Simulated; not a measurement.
# Simulated STM of 1T-TiS2, 3 layers, AA, part 3 of 3

Aim: Tersoff-Hamann images and vacuum spectra of 1T-TiS2, 3 layers, AA.

Plane-wave DFT, r2SCAN-D4, built-in PAW (the session's first sound run).

So far. Step 2 (Relaxation): The lattice constant a goes from 3.410 to 3.414 Å. Step 3 (Images and spectra): Over the biases and setpoints the corrugation runs from 0.12 to 0.98 Å.

### Step 4. A changed input

Level of this step: plane-wave DFT, r2SCAN-D4, built-in PAW; Tersoff-Hamann images.

A run with a changed input: it repeats the earlier run that gave the images with kpoints.mp_grid.grid from [24, 24, 1] to [5, 5, 1]; its output block differs too.

Contents of input.yaml:

```yaml
crystal:
  lattice:
    - [3.4140318582, 0.0, 0.0]
    - [-1.7070159291, 2.9566383185, 0.0]
    - [0.0, 0.0, 31.409504923]
  atoms:
    - { symbol: S, position: [0.6666666667, 0.3333333333, 0.2706187194] }
    - { symbol: Ti, position: [0.0, 0.0, 0.3153437295] }
    - { symbol: S, position: [0.3333333333, 0.6666666667, 0.3599724261] }
    - { symbol: S, position: [0.6666666667, 0.3333333333, 0.4553500873] }
    - { symbol: Ti, position: [0.0, 0.0, 0.5] }
    - { symbol: S, position: [0.3333333333, 0.6666666667, 0.5446499127] }
    - { symbol: S, position: [0.6666666667, 0.3333333333, 0.6400275739] }
    - { symbol: Ti, position: [0.0, 0.0, 0.6846562705] }
    - { symbol: S, position: [0.3333333333, 0.6666666667, 0.7293812806] }
kpoints:
  mp_grid: { grid: [5, 5, 1] }
hamiltonian:
  xc: r2scan
  dispersion: d4
scf:
  occupations: { method: fermi_dirac, width: 0.05 }
  convergence: { dr2_threshold: 1.0e-09 }
  n_extra_bands: 16
efield:
  axis: 3
  dipole_correction: true
  ramp_position: 0.97
  ramp_width: 0.06
output:
  band_densities: [{ e_range: [-2.0, 0] }, { e_range: [0, 2.0] }]
  write_potential: true
  write_density: true
  volumetric_format: npy
```

Launch:

```
$ dft run input.yaml --threads 4 --pin off --max-ram 6144MiB --backend cpu --events-out ev --progress --plain --runs-dir out
```

Numbers of over 12 decimals in the logs are rounded to 6 here.

Log:

```text
[...]
Crystal: 9 atoms, lattice volume = 317.049 Å³
Basis set: ecut = 500 eV, 8083 PW (Γ), exchange–correlation on 100×100×960 points (64 copies of the dense FFT grid, shifted against one another)
Bands: 52, of which v1, the nominal top of the filled ones, is band 36 counted from 1 (35 counted from 0)
Symmetry: 6 space group operations
k-points: 5 of 25 (time reversal used)
[...]
SCF iter   1: F=—  HF=-12962.241764 eV  |F-HF|=—  |Δ(HF+E_count)|=         —  Δρ=1.68e-2  dr2=1.64e0  dr2_τ=1.40e-1  ethr=1.77e-3  p=-0.000 e·Å  D=-6.60e-14 V/Å  ΔV_dip=0.00 eV  dr2_dipole=3.85e-7  V_vac-E_F(+/−)=5.70/5.70 eV  ⟨swp⟩=7.6  Hψ=1173  notcnv=0  defer=1
[...]
SCF iter  13: F=-12962.180243 eV  HF=-12962.180243 eV  |F-HF|=1.13e-10  |Δ(HF+E_count)|=  2.09e-10  Δρ=1.19e-7  dr2=7.97e-11  dr2_τ=4.21e-12  ethr=1.00e-12  p=-0.000 e·Å  D=-1.21e-7 V/Å  ΔV_dip=0.00 eV  dr2_dipole=4.04e-12  V_vac-E_F(+/−)=5.96/5.96 eV  ⟨swp⟩=3.0  Hψ=638  notcnv=0
SCF 1 converged in 13 iterations: F = -12962.180243 eV  dr2 = 7.97e-11
[...]
SCF converged after 13 iterations
[...]
Free energy (F): -12962.180243 eV
[...]
Internal energy: -12962.169068 eV  (E = F + TS)
E sigma→0 (E₀):  -12962.174656 eV
Entropy (-TS):   -0.011175 eV (-1.242 meV/atom)
Fermi energy:    1.483887 eV
Dipole field:    D = 0.000002 V/Å  (p = 0.000004 e·Å, saw-weighted, corrected)
Work function:   Φ+ = 5.9621 eV   Φ− = 5.9622 eV
[...]
--- Band table (eV; the first three rows and the last of 5) ---
  k-point 0: bands = [... 32 lower, 1.3391, 1.3391, 1.3769, 1.3769, 1.9595, 1.9595, 1.9619, 1.9619, ... 12 higher]
  k-point 1: bands = [... 32 lower, 0.2904, 0.3417, 0.4696, 0.8334, 2.0312, 2.0707, 2.1059, 2.8845, ... 12 higher]
  k-point 2: bands = [... 32 lower, -0.2424, -0.1508, -0.0795, -0.0698, 1.6333, 1.7221, 1.7995, 3.0436, ... 12 higher]
  k-point 4: bands = [... 32 lower, -1.0847, -0.9198, -0.7691, -0.6095, 2.3496, 2.4269, 2.5011, 3.1306, ... 12 higher]
--- Band densities, each state counted as filled ---
  window                                       electrons  max residual (eV)  cut levels
  e_range: [-2, 0]                              7.360000             1.5e-6           0
  e_range: [0, 2]                              17.520000             2.8e-4           0
```

Run time: 17 s. Hardware: 4 threads of Arm Neoverse N1, shared host; peak memory 1.2 GiB.

```
                                    quantity  this run  earlier run  difference
                decay constant at -2 V (Å⁻¹)     1.437        1.440     -0.0036
corrugation at -2 V, setpoint from 2.5 Å (Å)    0.7111       0.6750       0.036
                decay constant at +2 V (Å⁻¹)     1.191        1.195     -0.0044
corrugation at +2 V, setpoint from 2.5 Å (Å)    0.5243       0.5623      -0.038
```

What moves beyond 0.01 in its unit (for the dipole 0.5 % and 5e-5 e·Å, for corrugations under 0.1 Å a tenth of their size): corrugation at +2 V, setpoint from 2.5 Å (-0.038 Å) and corrugation at -2 V, setpoint from 2.5 Å (+0.0361 Å).

The change shows in the results, which are not taken further.

### Step 5. The same run with other settings: efield.ramp_width = 0.15

Another changed input: it repeats the earlier run that gave the images with efield.ramp_width from 0.06 to 0.15; its output block differs too.

input.yaml: that of step 4 with these lines changed.

```diff
@@ -16,3 +16,3 @@
 kpoints:
-  mp_grid: { grid: [5, 5, 1] }
+  mp_grid: { grid: [24, 24, 1] }
 hamiltonian:
@@ -28,3 +28,3 @@
   ramp_position: 0.97
-  ramp_width: 0.06
+  ramp_width: 0.15
 output:
```

Log:

```text
[...]
Crystal: 9 atoms, lattice volume = 317.049 Å³
Basis set: ecut = 500 eV, 8083 PW (Γ), exchange–correlation on 100×100×960 points (64 copies of the dense FFT grid, shifted against one another)
Bands: 52, of which v1, the nominal top of the filled ones, is band 36 counted from 1 (35 counted from 0)
Symmetry: 6 space group operations
k-points: 61 of 576 (time reversal used)
[...]
SCF iter   1: F=—  HF=-12962.367475 eV  |F-HF|=—  |Δ(HF+E_count)|=         —  Δρ=1.56e-2  dr2=1.41e0  dr2_τ=1.32e-1  ethr=1.77e-3  p=-0.012 e·Å  D=-6.66e-3 V/Å  ΔV_dip=0.21 eV  dr2_dipole=1.05e-3  V_vac-E_F(+/−)=5.84/5.63 eV  ⟨swp⟩=8.0  Hψ=14802  notcnv=0  defer=40
[...]
SCF iter  18: F=-12962.336632 eV  HF=-12962.336632 eV  |F-HF|=8.91e-10  |Δ(HF+E_count)|=  9.46e-11  Δρ=1.24e-7  dr2=5.53e-10  dr2_τ=2.97e-12  ethr=1.00e-12  p=-0.000 e·Å  D=-3.45e-6 V/Å  ΔV_dip=0.00 eV  dr2_dipole=3.86e-10  V_vac-E_F(+/−)=6.02/6.02 eV  ⟨swp⟩=3.0  Hψ=7690  notcnv=0
WARN: efield: at this solve's end the planar-averaged density reaches 1.23e-5 e/Å³ inside the ramp window [0.9382, 0.1518] (bound 1e-5 e/Å³); the window's nearer edge stands 3.73 Å from this solve's nearest atom along the axis. Its work functions, free energy, forces, stress, dipole, levels and responses can be off, and this figure does not tell by how much. A short vacuum, a low `basis.ecutwfc` or `basis.ecutrho_ratio` and negative occupations (`scf.occupations.method`) can put density there. See the manual's quickstart, § The vacuum guard
SCF 1 converged in 18 iterations: F = -12962.336632 eV  dr2 = 5.53e-10
[...]
SCF converged after 18 iterations
[...]
Free energy (F): -12962.336632 eV
[...]
Internal energy: -12962.335154 eV  (E = F + TS)
E sigma→0 (E₀):  -12962.335893 eV
Entropy (-TS):   -0.001478 eV (-0.164 meV/atom)
Fermi energy:    1.432082 eV
Dipole field:    D = 0.000018 V/Å  (p = 0.000031 e·Å, saw-weighted, corrected)
Work function:   Φ+ = 6.0156 eV   Φ− = 6.0160 eV
[...]
Vacuum region:   at the solve's end the planar-averaged density reaches 1.23e-5 e/Å³ inside the ramp window [0.9382, 0.1518] (bound 1e-5 e/Å³)
[...]
--- Band table (eV; the first three rows and the last of 61) ---
  k-point 0: bands = [... 32 lower, 1.3298, 1.3298, 1.3627, 1.3627, 1.9787, 1.9787, 1.9901, 1.9901, ... 12 higher]
  k-point 1: bands = [... 32 lower, 1.1410, 1.1490, 1.2050, 1.2389, 2.0592, 2.0761, 2.0808, 2.0948, ... 12 higher]
  k-point 2: bands = [... 32 lower, 0.8883, 0.8959, 0.9608, 0.9974, 2.1523, 2.1648, 2.1681, 2.3295, ... 12 higher]
  k-point 60: bands = [... 32 lower, -1.1404, -1.1404, -1.0292, -1.0291, 2.6966, 2.7135, 2.7163, 3.1192, ... 12 higher]
--- Band densities, each state counted as filled ---
  window                                       electrons  max residual (eV)  cut levels
  e_range: [-2, 0]                              8.340278             2.4e-6           0
  e_range: [0, 2]                              16.239583             3.9e-4           0
```

The job ended after 3.1 min (4 threads; peak memory 2.1 GiB; 12 min of CPU time).

Numbers from this step:

- dipole along the normal: 3.07e-5 e·Å

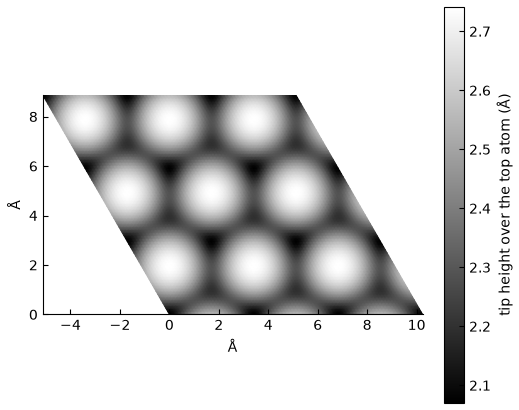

Tip height over the top atom over a1 and a2. Constant current at the density 3.254e-04 e/Å^3, sample bias -2 V. The cell is repeated, with its origin at the lower left corner.

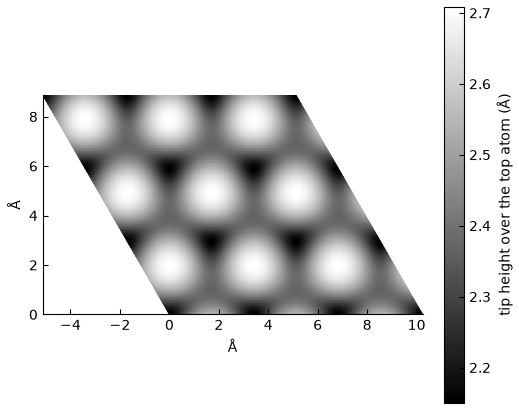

Tip height over the top atom over a1 and a2. Constant current at the density 3.775e-04 e/Å^3, sample bias +2 V. The cell is repeated, with its origin at the lower left corner.

```
                                    quantity  this run  earlier run  difference
                decay constant at -2 V (Å⁻¹)     1.440        1.440      3.7e-6
corrugation at -2 V, setpoint from 2.5 Å (Å)    0.6750       0.6750      5.5e-6
                decay constant at +2 V (Å⁻¹)     1.195        1.195     -5.0e-5
corrugation at +2 V, setpoint from 2.5 Å (Å)    0.5623       0.5623      2.0e-5
```

Nothing in the table moves by 0.01 in its unit. The run took 18 SCF cycles against 17.

### Step 6. Summary of results

* filled states, sample bias -1.2 V, setpoint the mean density at 2.5 Å: corrugation 0.54 Å, highest over S
* filled states, sample bias -1.2 V, setpoint the mean density at 4 Å: corrugation 0.13 Å, highest over S
* filled states, sample bias -2 V, setpoint the mean density at 2.5 Å: corrugation 0.68 Å, highest over S
* filled states, sample bias -2 V, setpoint the mean density at 4 Å: corrugation 0.19 Å, highest over S
* filled states, sample bias -2.8 V, setpoint the mean density at 2.5 Å: corrugation 0.71 Å, highest over S
* filled states, sample bias -2.8 V, setpoint the mean density at 4 Å: corrugation 0.22 Å, highest over S
* empty states, sample bias +1.2 V, setpoint the mean density at 2.5 Å: corrugation 0.98 Å, highest over S
* empty states, sample bias +1.2 V, setpoint the mean density at 4 Å: corrugation 0.34 Å, highest over S
* empty states, sample bias +2 V, setpoint the mean density at 2.5 Å: corrugation 0.56 Å, highest over S
* empty states, sample bias +2 V, setpoint the mean density at 4 Å: corrugation 0.14 Å, highest over S
* empty states, sample bias +2.8 V, setpoint the mean density at 2.5 Å: corrugation 0.51 Å, highest over S
* empty states, sample bias +2.8 V, setpoint the mean density at 4 Å: corrugation 0.12 Å, highest over S

The bright spots lie over S in the filled states and over S in the empty states, with corrugations from 0.12 to 0.98 Å. Between 3 and 5 Å the density falls as exp(−2κz) with κ from 1.19 to 1.48 Å⁻¹, so the current drops by a factor of 11 to 19 per ångström. Biases count from the Fermi level of the run, which lies in the gap, so windows that don't reach a band edge give no image. The Tersoff-Hamann model takes an s-wave tip and leaves out forces between tip and sample. Images nearer than 3 Å are at the edge of what it can describe.

[Logs are printed without paths, hosts, clocks, repeated set-up lines and the standing remarks that a program may print on its own settings, such as how far it seeks lower states.]

[Hosts, paths, dates, database ids (printed as entryN), source tags and the programs' standing remarks are cut or masked in the printed files.]
